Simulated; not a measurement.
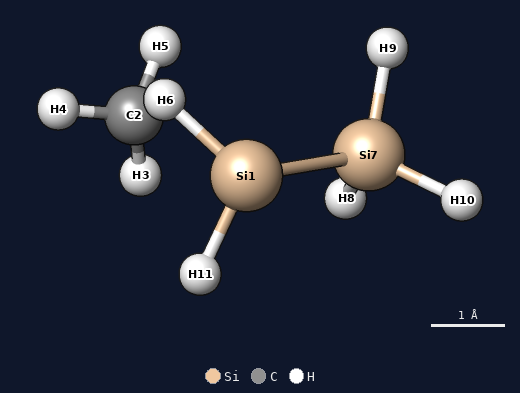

Fig. 1: The starting structure (ball-and-stick view, seen at a tilt; atoms are numbered from 1 in the order of the input). Bond lengths as drawn: C–H 1.10 Å, H–Si 1.50 to 1.54 Å and Si–Si 2.36 Å.

**Molecular dynamics, with input and output: CH8Si2 (part 1 of 3)**

CH8Si2, computed with RKS revPBE/6-31G*.

It belongs to a series of runs on one base structure; here: dynamics from the highest image of the converged band. Figures and captions count atoms from 1; the log counts them from 0 in places.

The input
```yaml
crystal:
  periodic: [false, false, false]
  atoms:
    - { symbol: Si, position_ang: [0.693316, -0.035853, -0.67322] }
    - { symbol: C, position_ang: [0.672831, 0.007378, 1.67495] }
    - { symbol: H, position_ang: [-0.387557, -0.24528, 1.798573] }
    - { symbol: H, position_ang: [1.295115, -0.741535, 2.189838] }
    - { symbol: H, position_ang: [0.897976, 1.020538, 2.034901] }
    - { symbol: H, position_ang: [1.679517, -0.056414, 0.510159] }
    - { symbol: Si, position_ang: [-0.764969, 1.81918, -0.649343] }
    - { symbol: H, position_ang: [-1.972859, 1.655379, 0.238341] }
    - { symbol: H, position_ang: [-0.014522, 3.036681, -0.18189] }
    - { symbol: H, position_ang: [-1.258454, 2.095506, -2.042778] }
    - { symbol: H, position_ang: [-0.121698, -1.306981, -0.595531] }
basis:
  gaussian: { orbitals: "6-31G*" }
hamiltonian:
  xc: revpbe
md:
  timestep: 0.5
  n_steps: 200
  ensemble: nve
  temperature: 300.0
  initial_velocities: maxwell_boltzmann
  seed: 8097
```

Run on 1 thread of Intel Xeon (Granite Rapids), 32 GiB of memory available, shared host.

Launch command:
```bash
dft run input.yaml --threads 1 --pin off --max-ram 2048MiB --backend cpu --events-out ev --progress --plain --runs-dir out
```

The program's output
```
Engine: dft, x86_64-unknown-linux-gnu
Functional definition: revPBE
  parameter kappa = 1.245
  parameter beta = 0.06672455060314922
  exchange = pbe_x(kappa = kappa, mu = beta*pi^2/3)
  correlation = pbe_c(beta = beta)
939 factors; their error is unknown
mean field evaluation 1: about -16909.8407 eV, gradient 4.5e1 eV
mean field evaluation 2: about -16895.9334 eV, gradient 7.3e1 eV
mean field evaluation 4: about -16915.0830 eV, gradient 7.9e0 eV
mean field evaluation 8: about -16915.3904 eV, gradient 8.4e-2 eV
mean field evaluation 16: about -16915.3055 eV, gradient 8.3e-5 eV
mean field -16915.30546081 eV, -621.6260100790 hartree, gradient 1.3e-5 eV, S^2 0.000000; 0 other end points of the search recorded, 0 dependent functions left out
the calculation of the forces begins
reference -16915.30550411 eV, -621.6260116703 hartree; 21, 21 occupied and 48, 48 virtual orbitals, 939 factors
md step     0: t =     0.00 fs  T =   300.0 K  F+E_penalty+E_count = -16915.30546081 eV  E_kin = 0.349002 eV  conserved = -16914.95645882 eV  (26 SCF iters)
these checks for a lower state are left out or cut short: starts, cluster_reference, orbital_swaps, neighbouring_geometries, increment
939 factors; their error is unknown
mean field -16915.29697189 eV, -621.6256981170 hartree, gradient 2.2e-5 eV, S^2 0.000000; 0 other end points of the search recorded, 0 dependent functions left out
the calculation of the forces begins
reference -16915.29701525 eV, -621.6256997102 hartree; 21, 21 occupied and 48, 48 virtual orbitals, 939 factors
md step     1: t =     0.50 fs  T =   292.8 K  F+E_penalty+E_count = -16915.29697189 eV  E_kin = 0.340576 eV  conserved = -16914.95639588 eV  (28 SCF iters)
[... from here on the SCF iterations and repeated set-up lines of each step are left out, up to the last step ...]
md step     2: t =     1.00 fs  T =   272.5 K  F+E_penalty+E_count = -16915.27321855 eV  E_kin = 0.317051 eV  conserved = -16914.95616723 eV  (28 SCF iters)
md step     3: t =     1.50 fs  T =   242.5 K  F+E_penalty+E_count = -16915.23791409 eV  E_kin = 0.282109 eV  conserved = -16914.95580555 eV  (28 SCF iters)
md step     4: t =     2.00 fs  T =   207.6 K  F+E_penalty+E_count = -16915.19683484 eV  E_kin = 0.241458 eV  conserved = -16914.95537660 eV  (27 SCF iters)
md step     5: t =     2.50 fs  T =   173.5 K  F+E_penalty+E_count = -16915.15678293 eV  E_kin = 0.201818 eV  conserved = -16914.95496538 eV  (29 SCF iters)
md step     6: t =     3.00 fs  T =   145.8 K  F+E_penalty+E_count = -16915.12424065 eV  E_kin = 0.169581 eV  conserved = -16914.95465940 eV  (28 SCF iters)
md step     7: t =     3.50 fs  T =   128.5 K  F+E_penalty+E_count = -16915.10402176 eV  E_kin = 0.149501 eV  conserved = -16914.95452123 eV  (28 SCF iters)
md step     8: t =     4.00 fs  T =   123.6 K  F+E_penalty+E_count = -16915.09830776 eV  E_kin = 0.143738 eV  conserved = -16914.95456971 eV  (29 SCF iters)
md step     9: t =     4.50 fs  T =   130.3 K  F+E_penalty+E_count = -16915.10635635 eV  E_kin = 0.151581 eV  conserved = -16914.95477522 eV  (29 SCF iters)
md step    10: t =     5.00 fs  T =   146.0 K  F+E_penalty+E_count = -16915.12495075 eV  E_kin = 0.169878 eV  conserved = -16914.95507274 eV  (29 SCF iters)
md step    11: t =     5.50 fs  T =   166.8 K  F+E_penalty+E_count = -16915.14939753 eV  E_kin = 0.194012 eV  conserved = -16914.95538512 eV  (28 SCF iters)
md step    12: t =     6.00 fs  T =   188.3 K  F+E_penalty+E_count = -16915.17471883 eV  E_kin = 0.219071 eV  conserved = -16914.95564745 eV  (28 SCF iters)
md step    13: t =     6.50 fs  T =   207.0 K  F+E_penalty+E_count = -16915.19667805 eV  E_kin = 0.240859 eV  conserved = -16914.95581927 eV  (28 SCF iters)
md step    14: t =     7.00 fs  T =   220.5 K  F+E_penalty+E_count = -16915.21242670 eV  E_kin = 0.256538 eV  conserved = -16914.95588861 eV  (28 SCF iters)
md step    15: t =     7.50 fs  T =   227.7 K  F+E_penalty+E_count = -16915.22072961 eV  E_kin = 0.264867 eV  conserved = -16914.95586304 eV  (28 SCF iters)
md step    16: t =     8.00 fs  T =   228.8 K  F+E_penalty+E_count = -16915.22188198 eV  E_kin = 0.266124 eV  conserved = -16914.95575819 eV  (28 SCF iters)
md step    17: t =     8.50 fs  T =   225.1 K  F+E_penalty+E_count = -16915.21748130 eV  E_kin = 0.261892 eV  conserved = -16914.95558935 eV  (28 SCF iters)
md step    18: t =     9.00 fs  T =   219.0 K  F+E_penalty+E_count = -16915.21018348 eV  E_kin = 0.254814 eV  conserved = -16914.95536899 eV  (28 SCF iters)
md step    19: t =     9.50 fs  T =   213.5 K  F+E_penalty+E_count = -16915.20348955 eV  E_kin = 0.248378 eV  conserved = -16914.95511127 eV  (28 SCF iters)
md step    20: t =    10.00 fs  T =   212.0 K  F+E_penalty+E_count = -16915.20151789 eV  E_kin = 0.246684 eV  conserved = -16914.95483430 eV  (28 SCF iters)
md step    21: t =    10.50 fs  T =   218.4 K  F+E_penalty+E_count = -16915.20869275 eV  E_kin = 0.254126 eV  conserved = -16914.95456703 eV  (28 SCF iters)
md step    22: t =    11.00 fs  T =   236.3 K  F+E_penalty+E_count = -16915.22928108 eV  E_kin = 0.274933 eV  conserved = -16914.95434761 eV  (28 SCF iters)
md step    23: t =    11.50 fs  T =   268.7 K  F+E_penalty+E_count = -16915.26679838 eV  E_kin = 0.312581 eV  conserved = -16914.95421774 eV  (28 SCF iters)
md step    24: t =    12.00 fs  T =   317.3 K  F+E_penalty+E_count = -16915.32337928 eV  E_kin = 0.369168 eV  conserved = -16914.95421145 eV  (28 SCF iters)
md step    25: t =    12.50 fs  T =   382.5 K  F+E_penalty+E_count = -16915.39926969 eV  E_kin = 0.444925 eV  conserved = -16914.95434467 eV  (28 SCF iters)
md step    26: t =    13.00 fs  T =   462.4 K  F+E_penalty+E_count = -16915.49259338 eV  E_kin = 0.537983 eV  conserved = -16914.95461039 eV  (28 SCF iters)
md step    27: t =    13.50 fs  T =   554.0 K  F+E_penalty+E_count = -16915.59948240 eV  E_kin = 0.644505 eV  conserved = -16914.95497724 eV  (28 SCF iters)
md step    28: t =    14.00 fs  T =   652.6 K  F+E_penalty+E_count = -16915.71458151 eV  E_kin = 0.759185 eV  conserved = -16914.95539677 eV  (27 SCF iters)
md step    29: t =    14.50 fs  T =   753.0 K  F+E_penalty+E_count = -16915.83183482 eV  E_kin = 0.876027 eV  conserved = -16914.95580816 eV  (27 SCF iters)
md step    30: t =    15.00 fs  T =   850.4 K  F+E_penalty+E_count = -16915.94542751 eV  E_kin = 0.989274 eV  conserved = -16914.95615377 eV  (27 SCF iters)
md step    31: t =    15.50 fs  T =   940.7 K  F+E_penalty+E_count = -16916.05069976 eV  E_kin = 1.094315 eV  conserved = -16914.95638517 eV  (27 SCF iters)
md step    32: t =    16.00 fs  T =  1021.6 K  F+E_penalty+E_count = -16916.14489980 eV  E_kin = 1.188430 eV  conserved = -16914.95646981 eV  (27 SCF iters)
md step    33: t =    16.50 fs  T =  1092.8 K  F+E_penalty+E_count = -16916.22765751 eV  E_kin = 1.271258 eV  conserved = -16914.95639982 eV  (26 SCF iters)
md step    34: t =    17.00 fs  T =  1156.0 K  F+E_penalty+E_count = -16916.30104907 eV  E_kin = 1.344847 eV  conserved = -16914.95620178 eV  (27 SCF iters)
md step    35: t =    17.50 fs  T =  1214.8 K  F+E_penalty+E_count = -16916.36913871 eV  E_kin = 1.413203 eV  conserved = -16914.95593563 eV  (27 SCF iters)
md step    36: t =    18.00 fs  T =  1273.3 K  F+E_penalty+E_count = -16916.43700264 eV  E_kin = 1.481318 eV  conserved = -16914.95568514 eV  (27 SCF iters)
md step    37: t =    18.50 fs  T =  1335.7 K  F+E_penalty+E_count = -16916.50938909 eV  E_kin = 1.553848 eV  conserved = -16914.95554078 eV  (27 SCF iters)
md step    38: t =    19.00 fs  T =  1404.4 K  F+E_penalty+E_count = -16916.58931622 eV  E_kin = 1.633747 eV  conserved = -16914.95556910 eV  (27 SCF iters)
md step    39: t =    19.50 fs  T =  1479.6 K  F+E_penalty+E_count = -16916.67704389 eV  E_kin = 1.721255 eV  conserved = -16914.95578846 eV  (27 SCF iters)
md step    40: t =    20.00 fs  T =  1559.0 K  F+E_penalty+E_count = -16916.76978719 eV  E_kin = 1.813625 eV  conserved = -16914.95616205 eV  (27 SCF iters)
md step    41: t =    20.50 fs  T =  1638.1 K  F+E_penalty+E_count = -16916.86227943 eV  E_kin = 1.905669 eV  conserved = -16914.95661030 eV  (28 SCF iters)
md step    42: t =    21.00 fs  T =  1711.4 K  F+E_penalty+E_count = -16916.94798536 eV  E_kin = 1.990946 eV  conserved = -16914.95703932 eV  (28 SCF iters)
md step    43: t =    21.50 fs  T =  1773.5 K  F+E_penalty+E_count = -16917.02053521 eV  E_kin = 2.063162 eV  conserved = -16914.95737368 eV  (28 SCF iters)
md step    44: t =    22.00 fs  T =  1820.1 K  F+E_penalty+E_count = -16917.07491768 eV  E_kin = 2.117348 eV  conserved = -16914.95757010 eV  (27 SCF iters)
md step    45: t =    22.50 fs  T =  1848.6 K  F+E_penalty+E_count = -16917.10818862 eV  E_kin = 2.150570 eV  conserved = -16914.95761870 eV  (28 SCF iters)
md step    46: t =    23.00 fs  T =  1858.5 K  F+E_penalty+E_count = -16917.11965753 eV  E_kin = 2.162120 eV  conserved = -16914.95753789 eV  (28 SCF iters)
md step    47: t =    23.50 fs  T =  1851.0 K  F+E_penalty+E_count = -16917.11064586 eV  E_kin = 2.153286 eV  conserved = -16914.95735973 eV  (28 SCF iters)
md step    48: t =    24.00 fs  T =  1828.3 K  F+E_penalty+E_count = -16917.08400725 eV  E_kin = 2.126888 eV  conserved = -16914.95711973 eV  (28 SCF iters)
md step    49: t =    24.50 fs  T =  1793.7 K  F+E_penalty+E_count = -16917.04357737 eV  E_kin = 2.086728 eV  conserved = -16914.95684978 eV  (28 SCF iters)
md step    50: t =    25.00 fs  T =  1751.1 K  F+E_penalty+E_count = -16916.99367060 eV  E_kin = 2.037095 eV  conserved = -16914.95657562 eV  (28 SCF iters)
md step    51: t =    25.50 fs  T =  1704.0 K  F+E_penalty+E_count = -16916.93865621 eV  E_kin = 1.982335 eV  conserved = -16914.95632111 eV  (28 SCF iters)
md step    52: t =    26.00 fs  T =  1656.0 K  F+E_penalty+E_count = -16916.88257484 eV  E_kin = 1.926468 eV  conserved = -16914.95610733 eV  (28 SCF iters)
md step    53: t =    26.50 fs  T =  1609.9 K  F+E_penalty+E_count = -16916.82878796 eV  E_kin = 1.872833 eV  conserved = -16914.95595467 eV  (28 SCF iters)
md step    54: t =    27.00 fs  T =  1567.7 K  F+E_penalty+E_count = -16916.77965250 eV  E_kin = 1.823772 eV  conserved = -16914.95588064 eV  (28 SCF iters)
md step    55: t =    27.50 fs  T =  1530.4 K  F+E_penalty+E_count = -16916.73625840 eV  E_kin = 1.780366 eV  conserved = -16914.95589214 eV  (28 SCF iters)
md step    56: t =    28.00 fs  T =  1497.7 K  F+E_penalty+E_count = -16916.69831163 eV  E_kin = 1.742325 eV  conserved = -16914.95598669 eV  (28 SCF iters)
md step    57: t =    28.50 fs  T =  1468.2 K  F+E_penalty+E_count = -16916.66418879 eV  E_kin = 1.708041 eV  conserved = -16914.95614810 eV  (28 SCF iters)
md step    58: t =    29.00 fs  T =  1439.7 K  F+E_penalty+E_count = -16916.63119274 eV  E_kin = 1.674842 eV  conserved = -16914.95635060 eV  (28 SCF iters)
md step    59: t =    29.50 fs  T =  1409.2 K  F+E_penalty+E_count = -16916.59597712 eV  E_kin = 1.639417 eV  conserved = -16914.95656052 eV  (27 SCF iters)
md step    60: t =    30.00 fs  T =  1373.9 K  F+E_penalty+E_count = -16916.55509154 eV  E_kin = 1.598352 eV  conserved = -16914.95673965 eV  (28 SCF iters)
md step    61: t =    30.50 fs  T =  1331.3 K  F+E_penalty+E_count = -16916.50560136 eV  E_kin = 1.548754 eV  conserved = -16914.95684781 eV  (28 SCF iters)
md step    62: t =    31.00 fs  T =  1279.8 K  F+E_penalty+E_count = -16916.44573211 eV  E_kin = 1.488884 eV  conserved = -16914.95684858 eV  (28 SCF iters)
md step    63: t =    31.50 fs  T =  1219.5 K  F+E_penalty+E_count = -16916.37545337 eV  E_kin = 1.418739 eV  conserved = -16914.95671424 eV  (28 SCF iters)
md step    64: t =    32.00 fs  T =  1152.3 K  F+E_penalty+E_count = -16916.29690421 eV  E_kin = 1.340470 eV  conserved = -16914.95643451 eV  (28 SCF iters)
md step    65: t =    32.50 fs  T =  1081.8 K  F+E_penalty+E_count = -16916.21452582 eV  E_kin = 1.258499 eV  conserved = -16914.95602695 eV  (28 SCF iters)
md step    66: t =    33.00 fs  T =  1013.6 K  F+E_penalty+E_count = -16916.13475081 eV  E_kin = 1.179206 eV  conserved = -16914.95554449 eV  (28 SCF iters)
md step    67: t =    33.50 fs  T =   954.2 K  F+E_penalty+E_count = -16916.06515051 eV  E_kin = 1.110080 eV  conserved = -16914.95507030 eV  (28 SCF iters)
md step    68: t =    34.00 fs  T =   909.8 K  F+E_penalty+E_count = -16916.01310286 eV  E_kin = 1.058397 eV  conserved = -16914.95470616 eV  (28 SCF iters)
md step    69: t =    34.50 fs  T =   885.1 K  F+E_penalty+E_count = -16915.98422271 eV  E_kin = 1.029682 eV  conserved = -16914.95454033 eV  (27 SCF iters)
md step    70: t =    35.00 fs  T =   882.3 K  F+E_penalty+E_count = -16915.98100935 eV  E_kin = 1.026392 eV  conserved = -16914.95461774 eV  (27 SCF iters)
md step    71: t =    35.50 fs  T =   900.2 K  F+E_penalty+E_count = -16916.00217180 eV  E_kin = 1.047251 eV  conserved = -16914.95492111 eV  (28 SCF iters)
md step    72: t =    36.00 fs  T =   934.8 K  F+E_penalty+E_count = -16916.04289741 eV  E_kin = 1.087521 eV  conserved = -16914.95537641 eV  (28 SCF iters)
md step    73: t =    36.50 fs  T =   980.0 K  F+E_penalty+E_count = -16916.09597420 eV  E_kin = 1.140092 eV  conserved = -16914.95588193 eV  (28 SCF iters)
md step    74: t =    37.00 fs  T =  1028.9 K  F+E_penalty+E_count = -16916.15335665 eV  E_kin = 1.197016 eV  conserved = -16914.95634075 eV  (28 SCF iters)
md step    75: t =    37.50 fs  T =  1075.3 K  F+E_penalty+E_count = -16916.20767297 eV  E_kin = 1.250987 eV  conserved = -16914.95668616 eV  (28 SCF iters)
md step    76: t =    38.00 fs  T =  1114.4 K  F+E_penalty+E_count = -16916.25329431 eV  E_kin = 1.296407 eV  conserved = -16914.95688712 eV  (28 SCF iters)
md step    77: t =    38.50 fs  T =  1143.2 K  F+E_penalty+E_count = -16916.28684609 eV  E_kin = 1.329899 eV  conserved = -16914.95694661 eV  (28 SCF iters)
md step    78: t =    39.00 fs  T =  1160.7 K  F+E_penalty+E_count = -16916.30722125 eV  E_kin = 1.350336 eV  conserved = -16914.95688519 eV  (28 SCF iters)
md step    79: t =    39.50 fs  T =  1167.8 K  F+E_penalty+E_count = -16916.31528148 eV  E_kin = 1.358550 eV  conserved = -16914.95673125 eV  (26 SCF iters)
md step    80: t =    40.00 fs  T =  1166.4 K  F+E_penalty+E_count = -16916.31340522 eV  E_kin = 1.356887 eV  conserved = -16914.95651778 eV  (28 SCF iters)
md step    81: t =    40.50 fs  T =  1159.3 K  F+E_penalty+E_count = -16916.30497531 eV  E_kin = 1.348700 eV  conserved = -16914.95627489 eV  (28 SCF iters)
md step    82: t =    41.00 fs  T =  1150.0 K  F+E_penalty+E_count = -16916.29386976 eV  E_kin = 1.337836 eV  conserved = -16914.95603410 eV  (28 SCF iters)
md step    83: t =    41.50 fs  T =  1141.6 K  F+E_penalty+E_count = -16916.28395171 eV  E_kin = 1.328127 eV  conserved = -16914.95582470 eV  (28 SCF iters)
md step    84: t =    42.00 fs  T =  1137.2 K  F+E_penalty+E_count = -16916.27858877 eV  E_kin = 1.322917 eV  conserved = -16914.95567204 eV  (28 SCF iters)
md step    85: t =    42.50 fs  T =  1138.7 K  F+E_penalty+E_count = -16916.28024134 eV  E_kin = 1.324647 eV  conserved = -16914.95559427 eV  (28 SCF iters)
md step    86: t =    43.00 fs  T =  1147.2 K  F+E_penalty+E_count = -16916.29018000 eV  E_kin = 1.334582 eV  conserved = -16914.95559804 eV  (28 SCF iters)
md step    87: t =    43.50 fs  T =  1162.8 K  F+E_penalty+E_count = -16916.30838523 eV  E_kin = 1.352708 eV  conserved = -16914.95567748 eV  (28 SCF iters)
md step    88: t =    44.00 fs  T =  1184.4 K  F+E_penalty+E_count = -16916.33363735 eV  E_kin = 1.377819 eV  conserved = -16914.95581809 eV  (28 SCF iters)
```

The revPBE/6-31G* dynamics run behind this (11 atoms in its input) needed 3.9 min on one thread of Intel Xeon 6975P-C (Granite Rapids). The machine was shared, and the program was a development build.
